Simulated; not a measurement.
## C2H9FSiSn: nudged elastic band

C2H9FSiSn, SMILES C[CH]([SnH3])[SiH2]F, computed with RKS BLYP-D4/def2-SVP.

One setting was made poor on purpose. It belongs to a series of runs on one base structure; here: band between the two ends. Figures and captions count atoms from 1; the log counts them from 0 in places.

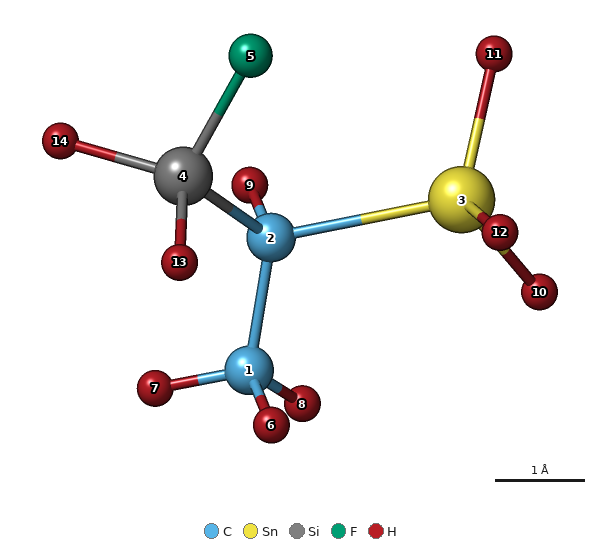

*The structure as given in the input (ball-and-stick view, seen at a tilt; atoms are numbered from 1 in the order of the input). Sticks mark near contacts.*

Bond lengths as drawn: C–C 1.55 Å, C–H 1.11 Å, C–Si 1.88 Å, C–Sn 2.23 Å, F–Si 1.65 Å, H–Si 1.50 Å and H–Sn 1.73 to 1.74 Å.

## The input
```yaml
crystal:
  periodic: [false, false, false]
  atoms:
    - { symbol: C, position_ang: [-1.458442, -0.154056, -0.84156] }
    - { symbol: C, position_ang: [0.049898, 0.039409, -0.547088] }
    - { symbol: Sn, position_ang: [0.833298, -1.543791, 0.81002] }
    - { symbol: Si, position_ang: [0.475343, 1.726253, 0.165937] }
    - { symbol: F, position_ang: [1.922984, 1.592534, 0.954415] }
    - { symbol: H, position_ang: [-2.0748, -0.038332, 0.074238] }
    - { symbol: H, position_ang: [-1.833434, 0.588008, -1.579991] }
    - { symbol: H, position_ang: [-1.675065, -1.159109, -1.257837] }
    - { symbol: H, position_ang: [0.643139, -0.101598, -1.476244] }
    - { symbol: H, position_ang: [0.021468, -3.017434, 0.368096] }
    - { symbol: H, position_ang: [2.542701, -1.73575, 0.620463] }
    - { symbol: H, position_ang: [0.451066, -1.161609, 2.457684] }
    - { symbol: H, position_ang: [-0.556977, 2.152873, 1.165437] }
    - { symbol: H, position_ang: [0.645919, 2.783502, -0.884769] }
basis:
  gaussian: { orbitals: def2-SVP }
hamiltonian:
  xc: blyp
  dispersion: d4
neb:
  order_check: false
  images: 5
  f_tol: 0.03
  max_iterations: 60
  initial_path: linear
  final_atoms:
    - { symbol: C, position_ang: [-1.25880602, -0.2307941, -1.1042643] }
    - { symbol: C, position_ang: [0.14017634, 0.09260091, -0.52319616] }
    - { symbol: Sn, position_ang: [0.85750836, -1.51419733, 0.84229296] }
    - { symbol: Si, position_ang: [0.22747794, 1.74460622, 0.36978385] }
    - { symbol: F, position_ang: [1.53747776, 1.70861887, 1.37902249] }
    - { symbol: H, position_ang: [-2.03619009, -0.26441776, -0.31276561] }
    - { symbol: H, position_ang: [-1.58400322, 0.53193276, -1.84531131] }
    - { symbol: H, position_ang: [-1.27672491, -1.21104113, -1.62313412] }
    - { symbol: H, position_ang: [0.89983297, 0.09923517, -1.33450307] }
    - { symbol: H, position_ang: [0.16529891, -1.3124335, 2.41951536] }
    - { symbol: H, position_ang: [0.30249935, -3.01862048, 0.16891215] }
    - { symbol: H, position_ang: [2.58528621, -1.51667334, 0.9437081] }
    - { symbol: H, position_ang: [-0.99617907, 1.95687699, 1.20923816] }
    - { symbol: H, position_ang: [0.42344347, 2.90520673, -0.5604975] }
```

Run on 2 threads of INTEL XEON PLATINUM @ 2.10GHz (Emerald Rapids), 24 GiB of memory available, shared host.

Launch command:
```bash
dft run input.yaml --threads 2 --pin off --max-ram 3072MiB --backend cpu --events-out ev --progress --plain --runs-dir out
```

## Log
```
Engine: dft, x86_64-unknown-linux-gnu
Functional definition: BLYP
  parameter beta = 0.0042
  parameter a = 0.04918
  parameter b = 0.132
  parameter c = 0.2533
  parameter d = 0.349
  exchange = b88_x(beta = beta)
  correlation = lyp_c(a = a, b = b, c = c, d = d)
1473 factors; their error is unknown
mean field evaluation 1: about -18625.1425 eV, gradient 7.1e1 eV
mean field evaluation 2: about -18593.5410 eV, gradient 1.2e2 eV
mean field evaluation 4: about -18637.2228 eV, gradient 1.0e1 eV
mean field evaluation 8: about -18637.4876 eV, gradient 2.1e-1 eV
mean field evaluation 16: about -18637.4181 eV, gradient 3.2e-4 eV
mean field -18637.41808259 eV, -684.9124816396 hartree, gradient 2.5e-5 eV, S^2 0.000000; 0 other end points of the search recorded, 0 dependent functions left out
the calculation of the forces begins
reference -18637.41849844 eV, -684.9124969216 hartree; 33, 33 occupied and 98, 98 virtual orbitals, 1473 factors
1473 factors; their error is unknown
mean field evaluation 32: about -18637.4184 eV, gradient 4.4e-3 eV
mean field -18637.41843671 eV, -684.9124946532 hartree, gradient 2.5e-5 eV, S^2 0.000000; 0 other end points of the search recorded, 0 dependent functions left out
[... from here on the field's lines of each further geometry are left out, up to the last ...]
NEB iter   1: max|band force component| = 3.376e1 eV/Å  barrier→ = 19.2599 eV  barrier← = 19.2600 eV  Δτ_max = 0.1972 Å  (201 SCF iters)
NEB iter   2: max|band force component| = 1.343e1 eV/Å  barrier→ = 7.4203 eV  barrier← = 7.4204 eV  Δτ_max = 0.1976 Å  (180 SCF iters)
NEB iter   3: max|band force component| = 6.214e0 eV/Å  barrier→ = 2.6742 eV  barrier← = 2.6743 eV  Δτ_max = 0.1993 Å  (153 SCF iters)
NEB iter   4: max|band force component| = 2.554e0 eV/Å  barrier→ = 0.7270 eV  barrier← = 0.7271 eV  Δτ_max = 0.2000 Å  (147 SCF iters)
NEB iter   5: max|band force component| = 9.395e-1 eV/Å  barrier→ = 0.1999 eV  barrier← = 0.2000 eV  Δτ_max = 0.1958 Å  (148 SCF iters)
NEB iter   6: max|band force component| = 3.734e-1 eV/Å  barrier→ = 0.0804 eV  barrier← = 0.0805 eV  CI = image 3  Δτ_max = 0.0859 Å  (152 SCF iters)
NEB iter   7: max|band force component| = 8.708e-2 eV/Å  barrier→ = 0.0493 eV  barrier← = 0.0494 eV  CI = image 3  Δτ_max = 0.0436 Å  (147 SCF iters)
NEB iter   8: max|band force component| = 4.333e-2 eV/Å  barrier→ = 0.0475 eV  barrier← = 0.0476 eV  CI = image 3  Δτ_max = 0.1349 Å  (154 SCF iters)
NEB iter   9: max|band force component| = 5.359e-2 eV/Å  barrier→ = 0.0443 eV  barrier← = 0.0444 eV  CI = image 3  Δτ_max = 0.0565 Å  (150 SCF iters)
NEB iter  10: max|band force component| = 3.033e-2 eV/Å  barrier→ = 0.0436 eV  barrier← = 0.0437 eV  CI = image 3  Δτ_max = 0.0456 Å  (154 SCF iters)
the calculation of the forces begins
reference -18637.40247877 eV, -684.9119082098 hartree; 33, 33 occupied and 98, 98 virtual orbitals, 1473 factors
1473 factors; their error is unknown
mean field evaluation 576: about -18636.8340 eV, gradient 1.3e1 eV
mean field -18637.37992451 eV, -684.9110793558 hartree, gradient 2.3e-5 eV, S^2 0.000000; 1 other end points of the search recorded, 0 dependent functions left out
the calculation of the forces begins
reference -18637.38033570 eV, -684.9110944669 hartree; 33, 33 occupied and 98, 98 virtual orbitals, 1473 factors
NEB iter  11: max|band force component| = 1.502e-2 eV/Å  barrier→ = 0.0435 eV  barrier← = 0.0436 eV  CI = image 3  Δτ_max = 0.0000 Å  (306 SCF iters)
```

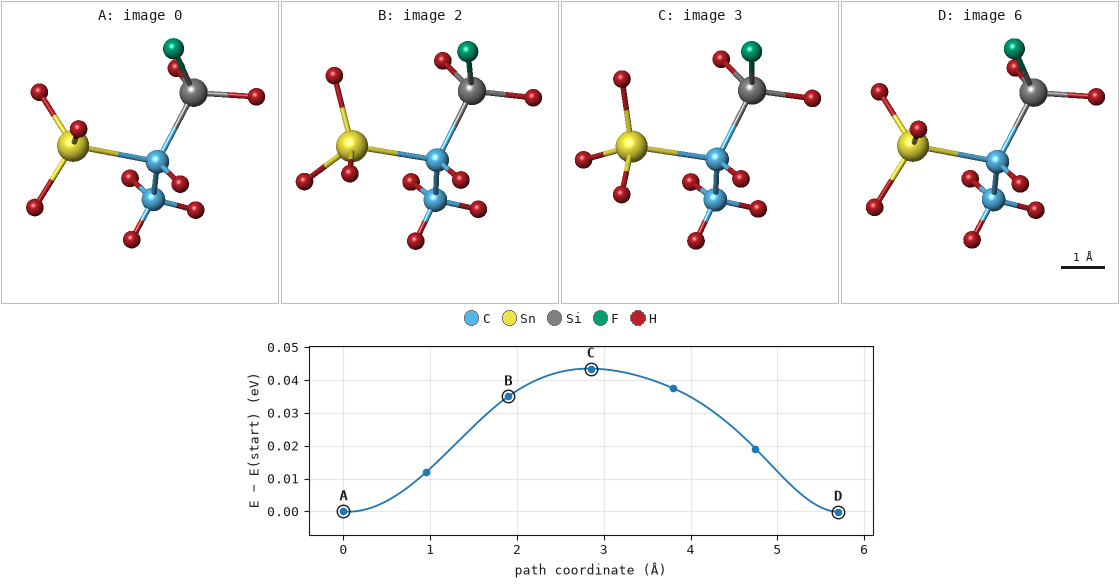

*Images of the last band (counted from 0; ball-and-stick, seen at a tilt) above the energy along the path; the line is a cubic interpolation that uses the forces.*

The highest image is number 3, 0.043 eV above the start and 0.044 eV above the end (the climbing image); start and end have the same energy. The path is 5.70 Å long. The band converged in 11 iterations.

```
Total energy: -18638.10003282 eV, -684.9375428484 hartree
Atom 0 at    -1.127931    -0.265882    -1.201198 Å, force    -0.003015     0.000027     0.002073 eV/Å
Atom 1 at     0.190181     0.104482    -0.475230 Å, force     0.001736    -0.001363    -0.003038 eV/Å
Atom 2 at     0.828719    -1.517845     0.909652 Å, force    -0.001178    -0.005376    -0.001674 eV/Å
Atom 3 at     0.109682     1.763026     0.404186 Å, force    -0.000512     0.000371    -0.004423 eV/Å
Atom 4 at     1.563970     2.044575     1.126465 Å, force     0.000916     0.003854     0.004260 eV/Å
Atom 5 at    -1.976953    -0.362268    -0.493066 Å, force     0.000427    -0.000046    -0.000017 eV/Å
Atom 6 at    -1.411789     0.504707    -1.950980 Å, force     0.002141     0.000502     0.001544 eV/Å
Atom 7 at    -1.050324    -1.229313    -1.746047 Å, force     0.000420    -0.000389     0.000233 eV/Å
Atom 8 at     1.023309     0.165500    -1.208688 Å, force    -0.000529    -0.000599     0.001406 eV/Å
Atom 9 at    -0.593233    -2.413644     1.347179 Å, force    -0.000557     0.000506     0.001256 eV/Å
Atom 10 at     1.928044    -2.565696     0.068738 Å, force     0.000624     0.000250    -0.000395 eV/Å
Atom 11 at     1.591527    -0.907306     2.339467 Å, force    -0.001285     0.002841    -0.002159 eV/Å
Atom 12 at    -0.948811     1.762531     1.467417 Å, force     0.000859    -0.001318     0.000258 eV/Å
Atom 13 at    -0.139294     2.888034    -0.559095 Å, force    -0.000048     0.000740     0.000675 eV/Å
Dipole moment:    -0.227146    -0.124270    -0.267696 e Å
this run last wrote the band of iteration 11 to [file]
```

## The last band as extended XYZ (Å, eV, eV/Å)
```
14
Properties=species:S:1:pos:R:3:forces:R:3 image=0 energy=-18638.14312
C    -1.4584   -0.1541   -0.8416   -0.0001   0.0014   0.0011
C     0.0499    0.0394   -0.5471    0.0004  -0.0006   0.0014
Sn    0.8333   -1.5438    0.8100   -0.0033  -0.0038  -0.0024
Si    0.4753    1.7263    0.1659   -0.0097  -0.0033  -0.0069
F     1.9230    1.5925    0.9544    0.0117   0.0034   0.0068
H    -2.0748   -0.0383    0.0742   -0.0009  -0.0008  -0.0013
H    -1.8334    0.5880   -1.5800    0.0005   0.0004  -0.0005
H    -1.6751   -1.1591   -1.2578    0.0007  -0.0008  -0.0006
H     0.6431   -0.1016   -1.4762    0.0001  -0.0005  -0.0017
H     0.0215   -3.0174    0.3681   -0.0002   0.0028   0.0013
H     2.5427   -1.7357    0.6205    0.0011  -0.0001  -0.0003
H     0.4511   -1.1616    2.4577    0.0005   0.0004   0.0016
H    -0.5570    2.1529    1.1654   -0.0001   0.0001   0.0028
H     0.6459    2.7835   -0.8848   -0.0006   0.0015  -0.0013
14
Properties=species:S:1:pos:R:3:forces:R:3 image=1 energy=-18638.13126
C    -1.3565   -0.1941   -0.9969   -0.0029  -0.0002   0.0035
C     0.0986    0.0532   -0.5283    0.0009   0.0005  -0.0025
Sn    0.8162   -1.5321    0.8637    0.0000  -0.0006  -0.0007
Si    0.3647    1.7373    0.2604    0.0029  -0.0028  -0.0024
F     1.8699    1.7398    0.9417    0.0004  -0.0021   0.0000
H    -2.0783   -0.1421   -0.1553    0.0000   0.0021   0.0030
H    -1.6779    0.5598   -1.7486   -0.0032   0.0005   0.0021
H    -1.4782   -1.1909   -1.4678   -0.0033   0.0010   0.0031
H     0.7961   -0.0271   -1.3899   -0.0040  -0.0024  -0.0010
H    -0.2564   -2.8879    0.6860    0.0065  -0.0064  -0.0095
H     2.4325   -1.9966    0.4477    0.0055   0.0094   0.0070
H     0.7710   -0.9898    2.5097   -0.0100  -0.0016   0.0012
H    -0.6411    1.9840    1.3447    0.0021   0.0029  -0.0029
H     0.3264    2.8574   -0.7382    0.0052  -0.0002  -0.0008
14
Properties=species:S:1:pos:R:3:forces:R:3 image=2 energy=-18638.10811
C    -1.2449   -0.2306   -1.1104   -0.0011  -0.0051   0.0073
C     0.1471    0.0754   -0.5025   -0.0049   0.0040  -0.0033
Sn    0.8159   -1.5280    0.8939   -0.0056  -0.0019  -0.0030
Si    0.2425    1.7530    0.3375   -0.0001   0.0029  -0.0079
F     1.7429    1.9074    1.0056    0.0039  -0.0015   0.0012
H    -2.0401   -0.2519   -0.3367    0.0005   0.0017   0.0018
H    -1.5393    0.5347   -1.8616    0.0010   0.0011   0.0027
H    -1.2694   -1.2127   -1.6253   -0.0019   0.0009   0.0021
H     0.9210    0.0631   -1.3001   -0.0015  -0.0018   0.0001
H    -0.4820   -2.6766    1.0099    0.0054  -0.0077  -0.0036
H     2.2276   -2.3015    0.2491    0.0086   0.0053   0.0018
H     1.1732   -0.9091    2.4725   -0.0112   0.0004   0.0014
H    -0.7746    1.8658    1.4341    0.0028   0.0008  -0.0021
H     0.0672    2.8819   -0.6371    0.0040   0.0010   0.0017
14
Properties=species:S:1:pos:R:3:forces:R:3 image=3 energy=-18638.09962
C    -1.1279   -0.2659   -1.2012   -0.0030   0.0000   0.0021
C     0.1902    0.1045   -0.4752    0.0017  -0.0014  -0.0030
Sn    0.8287   -1.5178    0.9097   -0.0012  -0.0054  -0.0017
Si    0.1097    1.7630    0.4042   -0.0005   0.0004  -0.0044
F     1.5640    2.0446    1.1265    0.0009   0.0039   0.0043
H    -1.9770   -0.3623   -0.4931    0.0004   0.0000   0.0000
H    -1.4118    0.5047   -1.9510    0.0021   0.0005   0.0015
H    -1.0503   -1.2293   -1.7460    0.0004  -0.0004   0.0002
H     1.0233    0.1655   -1.2087   -0.0005  -0.0006   0.0014
H    -0.5932   -2.4136    1.3472   -0.0006   0.0005   0.0013
H     1.9280   -2.5657    0.0687    0.0006   0.0003  -0.0004
H     1.5915   -0.9073    2.3395   -0.0013   0.0028  -0.0022
H    -0.9488    1.7625    1.4674    0.0009  -0.0013   0.0003
H    -0.1393    2.8880   -0.5591    0.0000   0.0007   0.0007
14
Properties=species:S:1:pos:R:3:forces:R:3 image=4 energy=-18638.10559
C    -1.0183   -0.2964   -1.2726   -0.0007  -0.0099   0.0108
C     0.2256    0.1342   -0.4534    0.0009  -0.0013  -0.0148
Sn    0.8600   -1.4944    0.9206   -0.0085   0.0003  -0.0012
Si   -0.0278    1.7600    0.4540    0.0008  -0.0047  -0.0067
F     1.3311    2.1033    1.3202   -0.0039   0.0050   0.0073
H    -1.9042   -0.4553   -0.6229    0.0025   0.0001  -0.0026
H    -1.2992    0.4710   -2.0266    0.0050   0.0037   0.0032
H    -0.8485   -1.2422   -1.8277    0.0053   0.0023   0.0004
H     1.0993    0.2650   -1.1284    0.0000   0.0044   0.0006
H    -0.5663   -2.1174    1.6909    0.0049   0.0002   0.0085
H     1.5690   -2.7484   -0.0495   -0.0046  -0.0079  -0.0037
H     1.9970   -0.9687    2.1152   -0.0014   0.0036  -0.0066
H    -1.1784    1.6647    1.4121   -0.0002   0.0048  -0.0013
H    -0.2522    2.8954   -0.5033   -0.0001  -0.0006   0.0062
14
Properties=species:S:1:pos:R:3:forces:R:3 image=5 energy=-18638.12398
C    -0.9414   -0.3264   -1.3326    0.0027  -0.0056   0.0044
C     0.2385    0.1595   -0.4525    0.0024   0.0014  -0.0089
Sn    0.9099   -1.4497    0.9277   -0.0019  -0.0025  -0.0016
Si   -0.1516    1.7397    0.4870   -0.0063   0.0005   0.0021
F     1.0254    1.9846    1.6174   -0.0072  -0.0028   0.0071
H    -1.8428   -0.5501   -0.7245    0.0017  -0.0007  -0.0029
H    -1.2376    0.4384   -2.0834    0.0020   0.0012   0.0001
H    -0.6896   -1.2480   -1.8968    0.0034   0.0015  -0.0003
H     1.1320    0.3537   -1.0851    0.0000   0.0006   0.0036
H    -0.3952   -1.8399    2.0039    0.0015   0.0124   0.0106
H     1.2519   -2.8380   -0.0609   -0.0082  -0.0031  -0.0005
H     2.3177   -1.0146    1.8335    0.0097  -0.0014  -0.0121
H    -1.4618    1.6193    1.2064   -0.0047  -0.0018  -0.0036
H    -0.1684    2.9425   -0.4112    0.0050   0.0004   0.0020
14
Properties=species:S:1:pos:R:3:forces:R:3 image=6 energy=-18638.14323
C    -0.8518   -0.3413   -1.4190    0.0008   0.0008  -0.0006
C     0.2447    0.1805   -0.4574    0.0016  -0.0008   0.0015
Sn    0.9289   -1.4039    0.9506    0.0007   0.0004  -0.0008
Si   -0.2681    1.6988    0.5256   -0.0008  -0.0006   0.0000
F     0.7155    1.8023    1.8514   -0.0011  -0.0014  -0.0009
H    -1.7777   -0.6220   -0.8750   -0.0004  -0.0003   0.0001
H    -1.1385    0.4249   -2.1723    0.0002  -0.0006   0.0003
H    -0.5185   -1.2368   -1.9824    0.0001   0.0008   0.0004
H     1.1649    0.4338   -1.0270   -0.0010   0.0000   0.0003
H    -0.1694   -1.5323    2.2865    0.0000   0.0004   0.0004
H     0.9128   -2.8971    0.0591   -0.0005  -0.0002   0.0003
H     2.5296   -1.0770    1.5220   -0.0002  -0.0007  -0.0003
H    -1.6808    1.5635    1.0083    0.0003  -0.0008   0.0009
H    -0.1046    2.9776   -0.2416    0.0003   0.0029  -0.0017
```

## Summary

```csv
quantity,value
outcome,converged
"highest image above the start",0.043 eV
"highest image above the end",0.044 eV
wall time,2.1 min (CPU time 4 min)
peak memory,0.2 GiB
```

A deliberately poor setting: straight start. Whether the highest image is a saddle point, and of what order, was not checked.
